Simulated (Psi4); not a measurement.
**A workflow on CH4N (SMILES C[NH])**

We compute a geometry optimisation (U-r2SCAN/6-311G**), then the harmonic vibrations of CH4N. 

The results are computed with Psi4 1.11.

**1. The system as given**

CH4N has 6 atoms, charge 0, and is taken as a doublet. As SMILES, `C[NH]`. All atoms were displaced at random from a relaxed shape. The run starts from this shape.

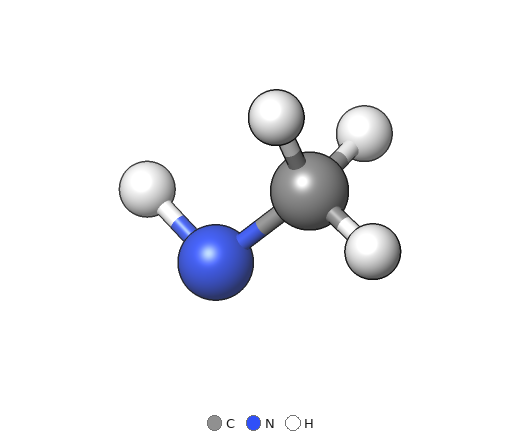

The structure, seen from a chosen angle (carbon grey, nitrogen blue, hydrogen white).

**2. A geometry optimisation at U-r2SCAN/6-311G(d,p) (density fitting) (run 1)**

File ch4n.xyz:

```xyz
6
CH4N
C     -0.062662    -0.257995    -0.192164
N     -0.289711     0.346078     1.003920
H     -0.311017     0.382347    -1.074644
H     -0.618267    -1.172916    -0.237315
H      0.968953    -0.472818    -0.387078
H      0.436364     1.231354     1.010630
```

File ch4n.py:

```python
import psi4

psi4.set_memory('1600 MB')
psi4.set_num_threads(1)
psi4.core.set_output_file('run.log', False)

with open('ch4n.xyz') as f:
    atoms = ''.join(f.readlines()[2:])
mol = psi4.geometry('0 2\n' + atoms + '')

psi4.set_options({
    'basis': '6-311G**',
    'reference': 'uks',
    'geom_maxiter': 60,
})

e_tot, wfn = psi4.optimize("r2scan", return_wfn=True)
print(f'total energy {e_tot:.8f} hartree = {e_tot * 27.211386:.5f} eV')
print(mol.to_string(dtype='xyz', units='Angstrom'))
for k, v in sorted(psi4.core.scalar_variables().items()):
    print(f'{k:45s} {v:18.10f}')
```

On the command line:

```
python ch4n.py
```

run.log:

```text
[...]
  Running in c1 symmetry.
[...]
  Nuclear repulsion =   36.964594354359200
[...]
  Multiplicity = 2
[...]
  Nalpha       = 9
  Nbeta        = 8
[...]
    Number of basis functions: 60
[...]
   @DF-UKS iter   1:   -94.89796421154080   -1.96915e-01   1.17180e-02 DIIS/ADIIS
[...]
   @DF-UKS iter   8:   -95.15923653799240   -1.79057e-12   3.86486e-09 DIIS
[...]
   @S^2 Observed:                7.550397326E-01
[...]
  @DF-UKS Final Energy:   -95.15923653799240
   => Energetics <=
    Nuclear Repulsion Energy =             36.1025999547380039
    One-Electron Energy =                -199.1120247213482060
    Two-Electron Energy =                  81.5920606729690121
    DFT Exchange-Correlation Energy =     -13.7418724443511948
    Empirical Dispersion Energy =           0.0000000000000000
    VV10 Nonlocal Energy =                  0.0000000000000000
    Total Energy =                        -95.1592365379923990
[...]
 Multipole Moments:
 ------------------------------------------------------------------------------------
     Multipole            Electronic (a.u.)      Nuclear  (a.u.)        Total (a.u.)
 ------------------------------------------------------------------------------------
 L = 1.  Multiply by 2.5417464519 to convert [e a0] to [Debye]
 Dipole X            :         -0.3566614            0.7895025            0.4328411
 Dipole Y            :          0.5325405           -0.3621427            0.1703978
 Dipole Z            :          1.4483616           -2.0853752           -0.6370135
 Magnitude           :                                                    0.7887795
[...]
  -Total Gradient:
     Atom            X                  Y                   Z
    ------   -----------------  -----------------  -----------------
       1       -0.000014364552    -0.000009219780     0.000000411479
       2        0.000020413396     0.000027860276    -0.000003825824
       3        0.000004748156    -0.000001212491    -0.000007822670
       4        0.000000857476     0.000019024524     0.000022853502
       5        0.000011163048    -0.000000212941    -0.000009579287
       6        0.000026846996     0.000020851673    -0.000023513462
[...]
    Final optimized geometry and variables:
    Molecular point group: c1
    Full point group: C1
    Geometry (in Angstrom), charge = 0, multiplicity = 2:
    C            0.064623803937    -0.339874932174    -0.596410258718
    N           -0.115965749346     0.318988820283     0.671046010194
    H           -0.221208838173     0.311807416290    -1.439492794733
    H           -0.533690204115    -1.253208171775    -0.645676905627
    H            1.121351290720    -0.603624152833    -0.772383210106
    H            0.475351929566     1.159715099084     0.635159375000
[...]
```

On the terminal:

```text
Some dependencies such as QCElemental have not yet finished migration to pydantic v2. If issues are encountered please downgrade pydantic or upgrade QCElemental as appropriate
	Previous geometry is closer to target in internal coordinates, so using that one.

	Best geometry has RMS(Delta(q)) = 1.30e-04

	Previous geometry is closer to target in internal coordinates, so using that one.

	Best geometry has RMS(Delta(q)) = 6.16e-08

Optimizer: Optimization complete!
total energy -95.15923654 hartree = -2589.41472 eV
6
0 2 CH4N
C                     0.064623803937    -0.339874932174    -0.596410258718
N                    -0.115965749346     0.318988820283     0.671046010194
H                    -0.221208838173     0.311807416290    -1.439492794733
H                    -0.533690204115    -1.253208171775    -0.645676905627
H                     1.121351290720    -0.603624152833    -0.772383210106
H                     0.475351929566     1.159715099084     0.635159375000

CURRENT ENERGY                                    -95.1592365380
CURRENT REFERENCE ENERGY                          -95.1592365380
DD SOLVATION ENERGY                                 0.0000000000
DFT FUNCTIONAL TOTAL ENERGY                       -95.1592365380
DFT TOTAL ENERGY                                  -95.1592365380
DFT VV10 ENERGY                                     0.0000000000
DFT XC ENERGY                                     -13.7418724444
GRID ELECTRONS ALPHA                                8.9999928035
GRID ELECTRONS BETA                                 7.9999938690
GRID ELECTRONS TOTAL                               16.9999866725
NUCLEAR REPULSION ENERGY                           36.1025999547
ONE-ELECTRON ENERGY                              -199.1120247213
OPTIMIZATION ITERATIONS                            10.0000000000
PCM POLARIZATION ENERGY                             0.0000000000
PE ENERGY                                           0.0000000000
SCF ITERATION ENERGY                              -95.1592365380
SCF ITERATIONS                                      8.0000000000
SCF TOTAL ENERGY                                  -95.1592365380
TWO-ELECTRON ENERGY                                81.5920606730
XC GRID RADIAL POINTS                              75.0000000000
XC GRID SPHERICAL POINTS                          302.0000000000
XC GRID TOTAL POINTS                           130750.0000000000
```

Wall time 69 s (1 thread of Intel Xeon 6975P-C (Granite Rapids), shared host); peak memory 0.79 GiB.

The path in brief:

| step | energy from the first frame kept (eV) | largest force (eV/Å) |
| --- | --- | --- |
| 0 | 0.0000 | 5.0518 |
| 1 | -0.3581 | 0.8685 |
| 2 | -0.3714 | 0.5314 |
| 3 | -0.3763 | 0.2275 |
| 4 | -0.3772 | 0.0510 |
| 5 | -0.3773 | 0.0288 |
| 6 | -0.3774 | 0.0256 |
| 7 | -0.3775 | 0.0191 |
| 8 | -0.3776 | 0.0067 |
| 9 | -0.3776 | 0.0021 |

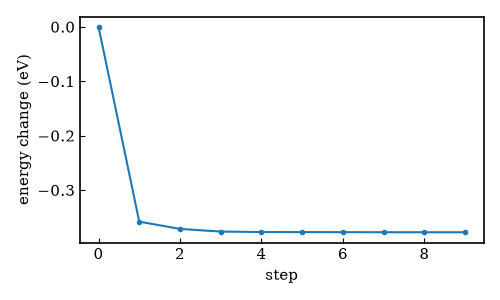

Energy along the run.

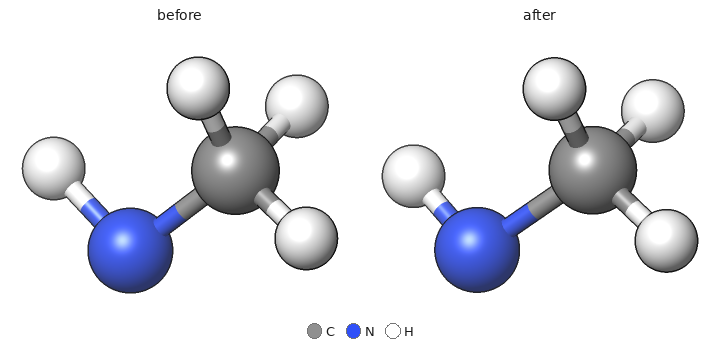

Before and after, at one scale.

After the run. Bond lengths: C1–N2 1.440 Å, C1–H3 1.103 Å, C1–H4 1.093 Å, C1–H5 1.103 Å, N2–H6 1.028 Å. Angles: C1–N2–H6 105.7°, N2–C1–H3 111.7°, N2–C1–H4 110.7°, N2–C1–H5 111.7°, H3–C1–H4 108.5°, H3–C1–H5 105.5°, H4–C1–H5 108.5°.

**3. Vibrational wavenumbers at U-r2SCAN/6-311G(d,p) (density fitting) (run 2)**

File ch4n.inp:

```
memory 1.6 GB

molecule {
  0 2
  C
  N 1 r2
  H 1 r3 2 a3
  H 1 r4 3 a4 2 d4
  H 1 r5 4 a5 3 d5
  H 2 r6 1 a6 4 d6

  r2 = 1.439847
  r3 = 1.103258
  a3 = 111.70897
  r4 = 1.09297
  a4 = 108.50168
  d4 = 122.29921
  r5 = 1.103269
  a5 = 108.50379
  d5 = -114.16834
  r6 = 1.028477
  a6 = 105.73755
  d6 = 179.99129
  units angstrom
}

set {
  basis 6-311G**
  reference uks
  t 298.15
  rotational_symmetry_number 1
}

E = frequency('r2scan')
```

On the command line:

```
psi4 -i ch4n.inp -o ch4n.out -n 1
```

ch4n.out:

```text
[...]
  Running in c1 symmetry.
[...]
  Nuclear repulsion =   36.102603431425528
[...]
  Multiplicity = 2
[...]
  Nalpha       = 9
  Nbeta        = 8
[...]
    Number of basis functions: 60
[...]
   @DF-UKS iter   1:   -94.94284912164562   -3.10592e-01   1.09664e-02 ADIIS/DIIS
[...]
   @DF-UKS iter  12:   -95.15923550830306   -2.92744e-12   8.84327e-09 DIIS
[...]
   @S^2 Observed:                7.550349335E-01
[...]
  @DF-UKS Final Energy:   -95.15923550830306
   => Energetics <=
    Nuclear Repulsion Energy =             36.1093967222955357
    One-Electron Energy =                -199.1248572841930127
    Two-Electron Energy =                  81.5986324863627743
    DFT Exchange-Correlation Energy =     -13.7424074327683634
    Empirical Dispersion Energy =           0.0000000000000000
    VV10 Nonlocal Energy =                  0.0000000000000000
    Total Energy =                        -95.1592355083030554
[...]
  -Total Gradient:
     Atom            X                  Y                   Z
    ------   -----------------  -----------------  -----------------
       1        0.000365962850    -0.000085550454    -0.000162810070
       2        0.000271690891     0.000100526885     0.000113308590
       3       -0.000024714183     0.000017792195     0.000008989104
       4       -0.000022543422     0.000021692051     0.000070328366
       5       -0.000261397799     0.000158057546     0.000272091444
       6       -0.000262235723    -0.000171975198    -0.000302193122
[...]
  ==> Harmonic Vibrational Analysis <==
[...]
  Freq [cm^-1]                 255.1757            946.4434           1012.6498
[...]
  IR activ [km/mol]            52.0013              0.9910             12.7461
[...]
  Freq [cm^-1]                1047.3950           1341.6646           1387.0196
[...]
  IR activ [km/mol]            13.0335              9.8226             12.2122
[...]
  Freq [cm^-1]                1475.5408           1485.2638           2939.6276
[...]
  IR activ [km/mol]             9.0361              3.4236             19.9784
[...]
  Freq [cm^-1]                2983.8720           3089.2694           3375.5146
[...]
  IR activ [km/mol]            33.3428             34.6398             12.5997
[...]
  Total E_0, Enthalpy at 0 [K]                                                          -95.11062173 [Eh]
[...]
  Total H, Enthalpy at  298.15 [K]                                                      -95.10622678 [Eh]
[...]
  Total G, Gibbs energy at  298.15 [K]                                                  -95.13403666 [Eh]
[...]
```

On the terminal:

```text
Warning: used thermodynamics relations inappropriate for low-frequency modes: ['255.1757']
```

Wall time 4.1 min (1 thread of Intel Xeon 6975P-C (Granite Rapids), shared host); peak memory 0.78 GiB.

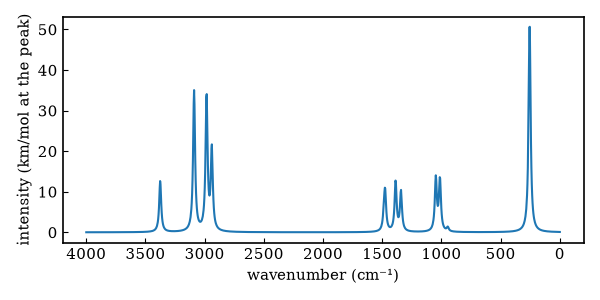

Harmonic infrared spectrum, unscaled, lines broadened by 10 cm⁻¹.

**4. Results**

| quantity | value |
| --- | --- |
| run 1, U-r2SCAN/6-311G**: total energy at the end | -95.15924 Eh |
| run 1, U-r2SCAN/6-311G**: dipole moment | 2.00 D |
| run 1, U-r2SCAN/6-311G**: HOMO energy (highest over α and β) | -6.30 eV |
| run 1, U-r2SCAN/6-311G**: LUMO energy (lowest over α and β) | -2.72 eV |
| run 1, U-r2SCAN/6-311G**: ⟨S²⟩ | 0.755 |
| run 2, U-r2SCAN/6-311G**: lowest harmonic wavenumber | 255 cm⁻¹ |
| run 2, U-r2SCAN/6-311G**: highest harmonic wavenumber | 3376 cm⁻¹ |
| run 2, U-r2SCAN/6-311G**: zero-point energy | 127.6 kJ/mol |
| run 2, U-r2SCAN/6-311G**: ideal-gas entropy at 298.15 K (symmetry number 1 as used) | 58.5 cal/(mol K) |

The optimisation (run 1, U-r2SCAN/6-311G**) took 10 steps and changed the energy by -0.378 eV. All 12 modes (run 2, U-r2SCAN/6-311G**) are real, so the shape is a minimum at this level.
